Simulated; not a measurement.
## Magnetoresistance across the layers: Al(100) / 4 Fe(100) / 7 Al(100) / 4 Fe(100) / Al(100)

Aim: conductance with parallel and antiparallel films against the spacer's thickness, first Al(100) / 4 Fe(100) / 7 Al(100) / 4 Fe(100) / Al(100).

Calculated with an electronic-structure code; plane-wave DFT, PBE, PAW files, collinear spin; ballistic transport by layer matching (Landauer), zero bias; PAW set soft_1.

In doubt: warnings of the run leave room for a lower electronic state, so energies may not be the lowest and differences between runs may mislead.

### Step 1. Set-up

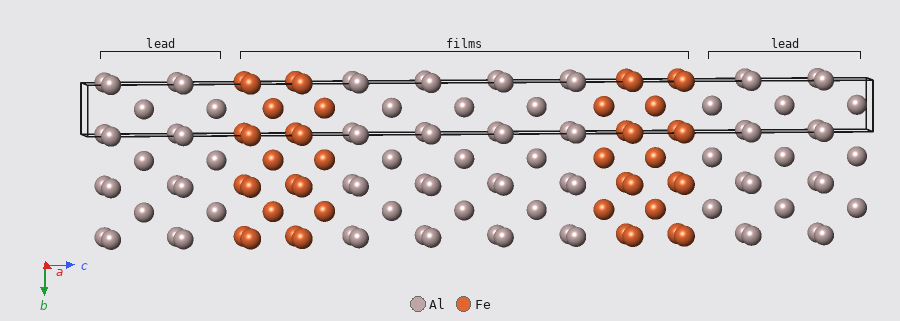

The starting structure, seen from the side, with the c axis across the page (aluminium light grey, iron orange). 1×3×1 cells are drawn. Some periodic images of atoms are drawn too.

The cell holds 24 atoms: 16 Al and 8 Fe. Cell: a = 2.862 Å, b = 2.862 Å, c = 43.883 Å, α = 90.0°, β = 90.0°, γ = 90.0°. It derives from Al and Fe. Regions: lead, 9 atoms (9 Al); films, 15 atoms (8 Fe and 7 Al). The structure is stacked along c, and the current runs across the ab planes.

### Step 2. Parallel, 7-layer spacer

Two magnetic films with parallel starting moments sit in the lead. A narrow smearing and a dense mesh are used since the coupling energy is a small difference of large numbers. Energies from -0.27 to 0.27 eV in steps of 0.036 eV cover the slope of the Fermi function at 300 K, so the program can form a conductance.

Input file input.yaml:

```yaml
crystal:
  lattice:
    - [2.862347037, 0.0, 0.0]
    - [0.0, 2.862347037, 0.0]
    - [0.0, 0.0, 43.8830560448]
  atoms:
    - { symbol: Al, position: [0.0, 0.0, 0.0230611218] }
    - { symbol: Al, position: [0.5, 0.5, 0.0691833654] }
    - { symbol: Al, position: [0.0, 0.0, 0.115305609] }
    - { symbol: Al, position: [0.5, 0.5, 0.1614278525] }
    - { symbol: Fe, position: [0.0, 0.0, 0.2008667307], spin: 3.0 }
    - { symbol: Fe, position: [0.5, 0.5, 0.2336222436], spin: 3.0 }
    - { symbol: Fe, position: [0.0, 0.0, 0.2663777564], spin: 3.0 }
    - { symbol: Fe, position: [0.5, 0.5, 0.2991332693], spin: 3.0 }
    - { symbol: Al, position: [0.0, 0.0, 0.3385721475] }
    - { symbol: Al, position: [0.5, 0.5, 0.384694391] }
    - { symbol: Al, position: [0.0, 0.0, 0.4308166346] }
    - { symbol: Al, position: [0.5, 0.5, 0.4769388782] }
    - { symbol: Al, position: [0.0, 0.0, 0.5230611218] }
    - { symbol: Al, position: [0.5, 0.5, 0.5691833654] }
    - { symbol: Al, position: [0.0, 0.0, 0.615305609] }
    - { symbol: Fe, position: [0.5, 0.5, 0.6547444872], spin: 3.0 }
    - { symbol: Fe, position: [0.0, 0.0, 0.6875], spin: 3.0 }
    - { symbol: Fe, position: [0.5, 0.5, 0.7202555128], spin: 3.0 }
    - { symbol: Fe, position: [0.0, 0.0, 0.7530110257], spin: 3.0 }
    - { symbol: Al, position: [0.5, 0.5, 0.7924499039] }
    - { symbol: Al, position: [0.0, 0.0, 0.8385721475] }
    - { symbol: Al, position: [0.5, 0.5, 0.884694391] }
    - { symbol: Al, position: [0.0, 0.0, 0.9308166346] }
    - { symbol: Al, position: [0.5, 0.5, 0.9769388782] }
magnetization:
  spin_polarized: true
kpoints:
  mp_grid: { grid: [14, 14, 1] }
hamiltonian:
  xc: pbe
  pseudopotentials: { kind: paw, paw: { folder: soft_1 } }
scf:
  occupations: { method: fermi_dirac, width: 0.05 }
output:
  transmission:
    leads: [[0, 1]]
    kmesh: [22, 22]
    e_range: [-0.27, 0.27]
    de: 0.036
  write_potential: true
  write_density: true
  volumetric_format: npy
```

The run is started by

```console
$ dft run input.yaml --threads 8 --pin off --max-ram 15360MiB --backend cpu --events-out ev --progress --plain --runs-dir out
```

Numbers of over 12 decimals in the logs are rounded to 6 here.

Output:

```text
Engine: dft, x86_64-unknown-linux-gnu
Pseudopotentials: kind: paw
Pseudopotential: Al, paw, valence charge 3, recommended cutoff 420 eV (normal), soft_1/Al.paw
Pseudopotential: Fe, paw, valence charge 16, recommended cutoff 420 eV (normal), soft_1/Fe.paw
Functional definition: PBE
  parameter kappa = 0.804
  parameter beta = 0.066725
  exchange = pbe_x(kappa = kappa, mu = beta*pi^2/3)
  correlation = pbe_c(beta = beta)
Crystal: 24 atoms, lattice volume = 359.535 Å³
Basis set: ecut = 420 eV, 7063 PW (Γ)
Bands: 124, of which v1, the nominal top of the filled ones, is band 88 counted from 1 (87 counted from 0)
Symmetry: 16 space group operations
Space group: P4/mmm (ITA 123), of the structure as read, at distance tolerance 7.1e-5 Å
Magnetic group: BNS 123.339 (UNI 999), of the structure as read, at distance tolerance 7.1e-5 Å
k-points: 36 of 196
Non-local potential: Al, projectors of the file, l = 0: 2, l = 1: 2, l = 2: 1
Non-local potential: Fe, projectors of the file, l = 0: 3, l = 1: 2, l = 2: 3, l = 3: 1
PAW form: soft (Blöchl's): semilocal exchange-correlation on the pseudo side does not see the compensation charge
PAW one-centre angular grid: Al, 110 points (default); XC on 64 Gauss nodes
PAW one-centre angular grid: Fe, 590 points (default); XC on 64 Gauss nodes
Initial density: superposition of atomic densities (chi_scale 0.1, normalization cell)
Starting moments: Σ|m| = 24 μB on 8 of 24 sites
Initial wavefunctions: pseudopotential atomic-orbital guess
Functional: x = pbe(κ = 0.804, μ = 0.219515), c = pbe(β = 0.066725)
SCF iter   1: F=—  HF=-44442.456635 eV  |F-HF|=—  |Δ(HF+E_count)|=         —  Δρ=5.20e-2 (↑5.20e-2 ↓2.60e-2)  dr2=2.27e1  dr2_m=3.76e0  M=16.813 μB ∫|m|=17.928 μB  β_m=0.30  ethr=3.10e-3  ⟨swp⟩=7.1  Hψ=37266  notcnv=0  defer=154
Mixer restart at iter 1: flushing history
preconditioner: auto → Kerker (q_TF=auto, 2.422 Å⁻¹)  [metal: Δε(μ)=0.001 eV  Ē_g=5.998 eV  σ=0.050 eV  W_gap=0.01  n_scr=92 (ndim 8)  ℏωp=20.7 eV  f_vac=0.000  D(μ)=17.01/eV (n_scr^D=148)]
spin=Collinear: Kerker preconditioning applied to the charge; magnetization (m = ρ↑ − ρ↓) channel mixes plain (no charge-response kernel on spin).
SCF iter   2: F=—  HF=-44439.939027 eV  |F-HF|=—  |Δ(HF+E_count)|=    2.52e0  Δρ=2.22e-2 (↑1.39e-2 ↓2.22e-2)  dr2=3.19e1  dr2_m=7.41e-1  M=17.866 μB ∫|m|=19.129 μB  β_m=0.37  ethr=3.10e-3  ⟨swp⟩=2.0  Hψ=14431  notcnv=0  defer=1072
SCF iter   3: F=—  HF=-44442.710997 eV  |F-HF|=—  |Δ(HF+E_count)|=    2.77e0  Δρ=1.93e-2 (↑1.04e-2 ↓1.93e-2)  dr2=3.65e1  dr2_m=4.86e-1  M=17.463 μB ∫|m|=18.882 μB  β_m=0.43  ethr=3.10e-3  ⟨swp⟩=2.0  Hψ=10027  notcnv=0  defer=714
SCF iter   4: F=—  HF=-44444.772971 eV  |F-HF|=—  |Δ(HF+E_count)|=    2.06e0  Δρ=1.33e-2 (↑1.33e-2 ↓1.19e-2)  dr2=3.34e1  dr2_m=7.24e-2  M=17.117 μB ∫|m|=18.837 μB  β_m=0.53  ethr=3.10e-3  ⟨swp⟩=2.0  Hψ=11344  notcnv=0  defer=1121
SCF iter   5: F=—  HF=-44443.727141 eV  |F-HF|=—  |Δ(HF+E_count)|=    1.05e0  Δρ=1.28e-2 (↑5.09e-3 ↓1.28e-2)  dr2=3.69e0  dr2_m=1.06e-1  M=16.367 μB ∫|m|=18.288 μB  β_m=0.57  ethr=3.10e-3  ⟨swp⟩=2.6  Hψ=13126  notcnv=0  defer=1238
SCF iter   6: F=—  HF=-44444.498554 eV  |F-HF|=—  |Δ(HF+E_count)|=   7.71e-1  Δρ=5.92e-3 (↑5.19e-3 ↓5.92e-3)  dr2=1.20e-1  dr2_m=8.10e-2  M=17.008 μB ∫|m|=18.901 μB  β_m=0.73  ethr=2.10e-3  ⟨swp⟩=2.1  Hψ=11590  notcnv=0  defer=1213
SCF iter   7: F=—  HF=-44444.554658 eV  |F-HF|=—  |Δ(HF+E_count)|=   5.61e-2  Δρ=6.39e-3 (↑6.39e-3 ↓2.53e-3)  dr2=1.48e-1  dr2_m=3.69e-2  M=17.191 μB ∫|m|=19.122 μB  β_m=0.67  ethr=6.79e-5  ⟨swp⟩=2.4  Hψ=16738  notcnv=0  defer=1225
SCF iter   8: F=—  HF=-44444.511478 eV  |F-HF|=—  |Δ(HF+E_count)|=   4.32e-2  Δρ=1.66e-3 (↑1.34e-3 ↓1.66e-3)  dr2=2.10e-2  dr2_m=7.16e-3  M=17.164 μB ∫|m|=19.129 μB  β_m=0.83  ethr=6.79e-5  ⟨swp⟩=2.1  Hψ=15811  notcnv=0  defer=1225
SCF iter   9: F=—  HF=-44444.513681 eV  |F-HF|=—  |Δ(HF+E_count)|=   2.20e-3  Δρ=6.83e-4 (↑6.83e-4 ↓5.72e-4)  dr2=3.17e-4  dr2_m=1.26e-3  M=17.219 μB ∫|m|=19.201 μB  β_m=0.82  ethr=1.19e-5  ⟨swp⟩=1.1  Hψ=9430  notcnv=0  defer=1225
SCF iter  10: F=—  HF=-44444.513613 eV  |F-HF|=—  |Δ(HF+E_count)|=   6.85e-5  Δρ=2.46e-4 (↑2.46e-4 ↓1.32e-4)  dr2=1.05e-3  dr2_m=5.67e-5  M=17.242 μB ∫|m|=19.234 μB  β_m=0.76  ethr=1.80e-7  ⟨swp⟩=2.0  Hψ=15081  notcnv=0  defer=1225
SCF iter  11: F=—  HF=-44444.513586 eV  |F-HF|=—  |Δ(HF+E_count)|=   2.73e-5  Δρ=1.84e-4 (↑1.84e-4 ↓1.29e-4)  dr2=8.97e-4  dr2_m=1.37e-5  M=17.247 μB ∫|m|=19.240 μB  β_m=0.64  ethr=1.80e-7  ⟨swp⟩=2.0  Hψ=14462  notcnv=0  defer=1225
SCF iter  12: F=—  HF=-44444.513593 eV  |F-HF|=—  |Δ(HF+E_count)|=   7.16e-6  Δρ=2.68e-5 (↑2.68e-5 ↓2.34e-5)  dr2=5.17e-5  dr2_m=3.80e-8  M=17.242 μB ∫|m|=19.235 μB  β_m=0.56  ethr=1.80e-7  ⟨swp⟩=2.0  Hψ=11838  notcnv=0  defer=1225
SCF iter  13: F=—  HF=-44444.513594 eV  |F-HF|=—  |Δ(HF+E_count)|=   1.20e-6  Δρ=6.50e-6 (↑4.19e-6 ↓6.50e-6)  dr2=4.70e-7  dr2_m=5.07e-8  M=17.244 μB ∫|m|=19.237 μB  β_m=0.59  ethr=2.94e-8  ⟨swp⟩=1.0  Hψ=8951  notcnv=0  defer=1223
SCF iter  14: F=—  HF=-44444.513594 eV  |F-HF|=—  |Δ(HF+E_count)|=   1.24e-7  Δρ=5.78e-6 (↑5.78e-6 ↓4.64e-6)  dr2=1.03e-6  dr2_m=1.71e-8  M=17.244 μB ∫|m|=19.237 μB  β_m=0.59  ethr=2.67e-10  ⟨swp⟩=2.0  Hψ=11659  notcnv=0  defer=1223
SCF iter  15: F=—  HF=-44444.513594 eV  |F-HF|=—  |Δ(HF+E_count)|=   5.27e-8  Δρ=3.62e-6 (↑3.53e-6 ↓3.62e-6)  dr2=4.25e-7  dr2_m=1.06e-8  M=17.244 μB ∫|m|=19.237 μB  β_m=0.66  ethr=2.67e-10  ⟨swp⟩=2.0  Hψ=10070  notcnv=0  defer=1223
SCF iter  16: F=—  HF=-44444.513594 eV  |F-HF|=—  |Δ(HF+E_count)|=   2.97e-8  Δρ=1.93e-6 (↑1.93e-6 ↓1.25e-6)  dr2=4.56e-8  dr2_m=3.84e-9  M=17.244 μB ∫|m|=19.237 μB  β_m=0.68  ethr=2.41e-10  ⟨swp⟩=2.0  Hψ=10955  notcnv=0  defer=1223
SCF iter  17: F=—  HF=-44444.513594 eV  |F-HF|=—  |Δ(HF+E_count)|=   2.76e-9  Δρ=3.25e-6 (↑2.53e-6 ↓3.25e-6)  dr2=3.08e-7  dr2_m=3.24e-9  M=17.244 μB ∫|m|=19.237 μB  β_m=0.58  ethr=2.59e-11  ⟨swp⟩=2.0  Hψ=11700  notcnv=0  defer=1223
SCF iter  18: F=—  HF=-44444.513594 eV  |F-HF|=—  |Δ(HF+E_count)|=   5.05e-9  Δρ=1.96e-6 (↑1.02e-6 ↓1.96e-6)  dr2=1.25e-7  dr2_m=9.13e-10  M=17.244 μB ∫|m|=19.237 μB  β_m=0.52  ethr=2.59e-11  ⟨swp⟩=1.8  Hψ=9657  notcnv=0  defer=1223
SCF iter  19: F=-44444.513594 eV  HF=-44444.513594 eV  |F-HF|=1.21e-8  |Δ(HF+E_count)|=   1.85e-9  Δρ=8.91e-7 (↑4.52e-7 ↓8.91e-7)  dr2=1.21e-8  dr2_m=2.17e-10  M=17.244 μB ∫|m|=19.237 μB  ethr=2.59e-11  ⟨swp⟩=10.7  Hψ=31627  notcnv=0
SCF 1 converged in 19 iterations: F = -44444.513594 eV  dr2 = 1.21e-8
  greatest PAW one-centre occupation: 1.001 electrons in one spin orbital (limit 2), on the Fe atom at site 16 (counted from 0), in its partial waves of l = 1
WARN: an SCF from antiferromagnetic starting moments (0.00, 0.00, 0.00, 0.00, 3.00, -3.00, -3.00, 3.00, 0.00, 0.00, 0.00, 0.00, 0.00, 0.00, 0.00, 3.00, -3.00, -3.00, 3.00, 0.00, 0.00, 0.00, 0.00, 0.00 Bohr magnetons, atom by atom) was not made, by what the run has read of turns of its moments that order reads lower: the deck asks for what bars it, or types moments that do (magnetization.spin_polarized, in the input r [...]
transmission: 936 of 9204 steps passed
transmission: 1848 of 9204 steps passed
[...]
transmission: 9204 of 9204 steps passed
SCF converged after 19 iterations
Magnetization: 17.2441 μB (96.6220 up, 79.3780 down)
Absolute magnetization: 19.2432 μB (∫|ρ↑−ρ↓|, with the PAW one-centre terms)
Spin contamination: 0.8851 ħ² per cell (⟨S²⟩ above its minimum at these occupations)
Per-site moments (μB) at R_I (Å): [(-0.00116471, 1.180718), (-0.00272224, 1.180718), (-0.00267795, 1.180718), (-0.056722, 1.098508), (2.098277, 1.024020), (2.389779, 1.024020), (2.394254, 1.024020), (2.099872, 1.024020), (-0.058514, 1.098508), (-0.00468119, 1.180718), (-0.00424165, 1.180718), (-0.0013058, 1.180718), (-0.00424165, 1.180718), (-0.00468119, 1.180718), (-0.058514, 1.098508), (2.099872, 1.024020), (2.394254, 1.024020), (2.389779, 1.024020), (2.098277, 1.024020), (-0.056722, 1.098508), (-0.00267795, 1.180718), (-0.00272224, 1.180718), (-0.00116471, 1.180718), (-0.00466995, 1.180718)]
Free energy (F): -44444.513594 eV
Harris-Foulkes:  -44444.513594 eV  (|F-HF|=1.21e-8)
Internal energy: -44444.376559 eV  (E = F + TS)
E sigma→0 (E₀):  -44444.445077 eV
Entropy (-TS):   -0.137035 eV (-5.710 meV/atom)
Fermi energy:    10.397675 eV
--- Per-component energies (eV) ---
  E_band       = -2432.273682
  E_kinetic    = 2997.413028
  E_local      = -161071.177095  (includes V_loc(G=0)·N_el)
  E_nonlocal   = 2479.979486
  E_hartree    = 78711.316385
  E_xc         = -1483.950845
  E_vxc        = -1598.105946  (∫ρ·V_xc dr)
  E_paw        = -18568.915624  (= ΣΔE_a)
  E_vpaw       = -2663.006473  (= ΣTr[D̂ρ^β])
  E_aug_tail   = -0.008411  (compensation charges beyond the density's cutoff)
  E_ewald      = 52490.966517
  E_smearing   = -0.137035  (= −TS)
  E_closure    = -0.000000  (closes the sum)
  Σ components = -44444.513594   (vs F -44444.513594, Δ=0.00e0)
--- Band table (eV; the first three rows and the last of 72) ---
  k-point 0 ↑: bands = [... 84 lower, 9.7185, 9.7185, 9.9636, 9.9636, 9.9636, 9.9636, 9.9686, 10.2270, ... 32 higher]
  k-point 1 ↑: bands = [... 84 lower, 9.6064, 9.6064, 9.8791, 9.8792, 10.0042, 10.0726, 10.0726, 10.1919, ... 32 higher]
  k-point 2 ↑: bands = [... 84 lower, 9.4835, 9.4835, 9.6668, 9.6694, 10.1131, 10.1284, 10.1284, 10.2151, ... 32 higher]
  k-point 35 ↓: bands = [... 84 lower, 10.2555, 10.2748, 10.3098, 10.3098, 10.4982, 10.5096, 10.9973, 10.9973, ... 32 higher]
--- Transmission ---
  basis      : 69 plane waves across, 59 finite elements along
  points     : 78, standing for a mesh of 22 x 22
  filling    : by the input's occupations and mesh, since the crystals that have channels conduct as metals do. If one of these is a semiconductor, that mesh has misplaced its level
  energies   : 16 from -0.270000 to 0.270000 eV about the Fermi level, 0.036000 eV apart; the leads are filled to 0.000000 eV, and channels, transmission and decay are at 0.018000 eV
  crystal 0  : Al1, at the sites [0, 1], period 2.0240 Å, over 18.22 Å; its Hamiltonian steps by up to 22.4 meV
    offset         : up to 0.0000 Å between an atom of the period and one for which it stands
    filled         : 5.1 meV under the level at which it is neutral
    channels       : 1.654959e0 up, 1.621901e0 down
    conductance    : 1.5690e15 S/m² at 300 K; may be off by some 0.0 % by where its bands' edges are placed, 6.2 % from the k-mesh, 0.1 % from the distance to neutral
    slowest decay  : 0.0299 /Å at (0.5000, 0.4545)
  junction   : crystal 0 to crystal 0, -0.70 to 41.16 Å
    transmission   : 3.559007e-1 up, 2.440897e-1 down
    conductance    : 2.8722e14 S/m² at 300 K (2.9186e14 on every other point, 2.8504e14 on every other energy)
    error estimate : 0.8 % from the energy spacing and 0.0 % from band edges of the leads and from resonances (wavevectors taken as independent; lower de), 13.7 % from the k-mesh, 29.1 % from the steps of its leads' Hamiltonians or their offsets (lay more layers), 0.8 % from the distance to neutral
    resistance     : 2.8229e-3 Ω µm² beyond half of each lead's own
```

The job ended after 3.3 min (8 threads of Intel Xeon at 2.70GHz, shared host; peak memory 3.4 GiB; 20 min of CPU time).

This step gave:

```yaml
free_energy: -44444.5136 eV
energy_at_zero_smearing: -44444.4451 eV
fermi_energy: 10.40 eV
magnetization: 17.24 μB
absolute_magnetization: 19.24 μB
cell_area: 8.193 Å²
step_of_the_lead_s_potential: 22.4 meV
ballistic_conductance_of_the_lead: 1.57e15 S/m²
estimated_errors_of_the_lead_s_conductance: 0, 6.2, 0.1 % (band edges, k-mesh, distance from neutral)
lead_conductance_per_cell: 1.659 G₀
conductance_of_the_junction: 2.87e14 S/m²
junction_conductance_per_cell: 0.3037 G₀
estimated_errors_of_the_junction_s_conductance: 0.8, 0, 13.7, 29.1, 0.8 % (energy step, band edges, k-mesh, leads' steps, distance from neutral)
area_resistance_that_the_stack_adds_contact_term_taken_off_spin_by_spin: 2.823 fΩ m²
```

Per spin. Transmission, zone mean against energy, zero at the Fermi level:

| energy (eV) | T up | T down |
| --- | --- | --- |
| -0.270 | 0.223 | 0.237 |
| -0.234 | 0.242 | 0.245 |
| -0.198 | 0.251 | 0.289 |
| -0.162 | 0.288 | 0.262 |
| -0.126 | 0.288 | 0.289 |
| -0.090 | 0.283 | 0.230 |
| -0.054 | 0.333 | 0.231 |
| -0.018 | 0.356 | 0.229 |
| 0.018 | 0.356 | 0.244 |
| 0.054 | 0.356 | 0.325 |
| 0.090 | 0.383 | 0.357 |
| 0.126 | 0.381 | 0.306 |
| 0.162 | 0.388 | 0.244 |
| 0.198 | 0.371 | 0.192 |
| 0.234 | 0.384 | 0.157 |
| 0.270 | 0.420 | 0.105 |

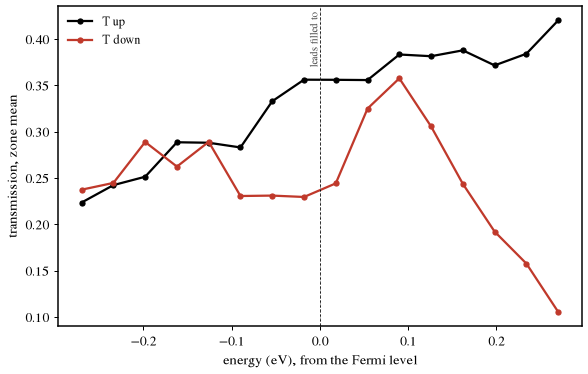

Transmission, zone mean against energy.

Per spin. The open channels, zone mean by energy, zero at the Fermi level:

| energy (eV) | lead up | lead down |
| --- | --- | --- |
| -0.270 | 1.54 | 1.54 |
| -0.234 | 1.54 | 1.54 |
| -0.198 | 1.58 | 1.58 |
| -0.162 | 1.66 | 1.65 |
| -0.126 | 1.65 | 1.61 |
| -0.090 | 1.61 | 1.59 |
| -0.054 | 1.64 | 1.67 |
| -0.018 | 1.69 | 1.69 |
| 0.018 | 1.65 | 1.62 |
| 0.054 | 1.62 | 1.64 |
| 0.090 | 1.65 | 1.65 |
| 0.126 | 1.65 | 1.65 |
| 0.162 | 1.64 | 1.67 |
| 0.198 | 1.62 | 1.62 |
| 0.234 | 1.63 | 1.63 |
| 0.270 | 1.64 | 1.64 |

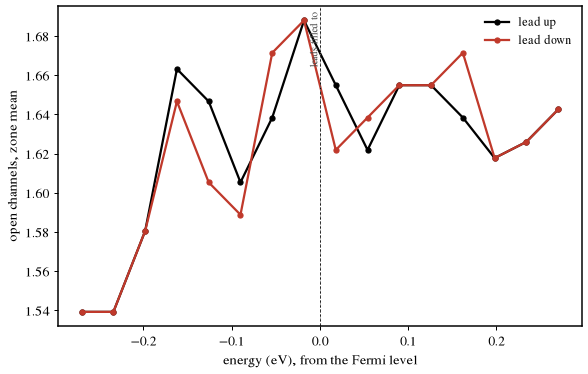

Open channels, zone mean against energy.

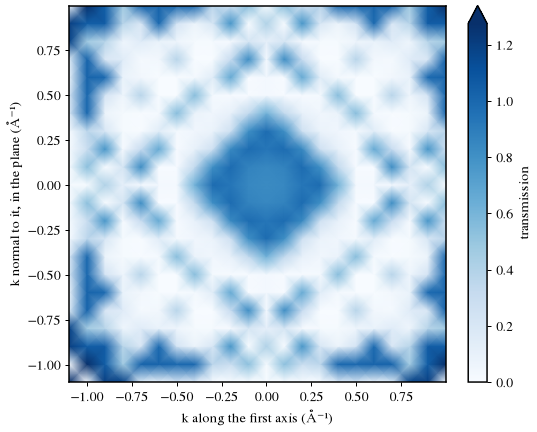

Transmission over k1 and k2. At -0.0180 eV from the Fermi level (the log's summary may quote the solved energy on the other side of it), spin up.

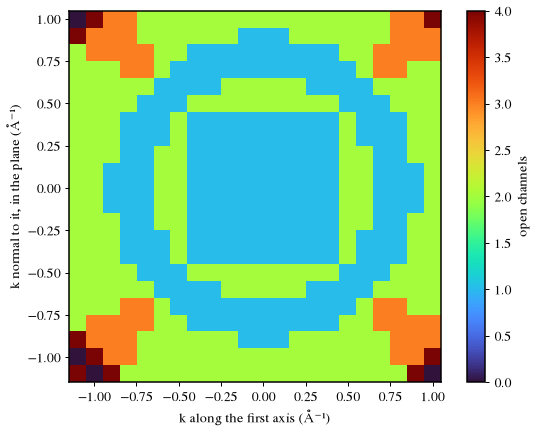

Open channels over k1 and k2. At -0.0180 eV from the Fermi level (the log's summary may quote the solved energy on the other side of it), spin up.

The lead's potential steps by 22 meV from period to period, small in itself. The program estimates the junction's conductance to 14 % from the k-mesh, 0.8 % from the leads' distance from neutral and 29 % from their steps; more lead layers would test the latter.

By hand: 1/G − 1/G_lead = 1/0.2872 − 1/1.569 = 2.84 fΩ m² with G in 10¹⁵ S/m².

(Continued in part 2 of 3.)

[Logs are printed without paths, hosts, clocks, repeated set-up lines and the standing remarks that a program may print on its own settings, such as how far it seeks lower states.]

[Hosts, paths, dates, database ids (printed as entryN), source tags and the programs' standing remarks are cut or masked in the printed files.]
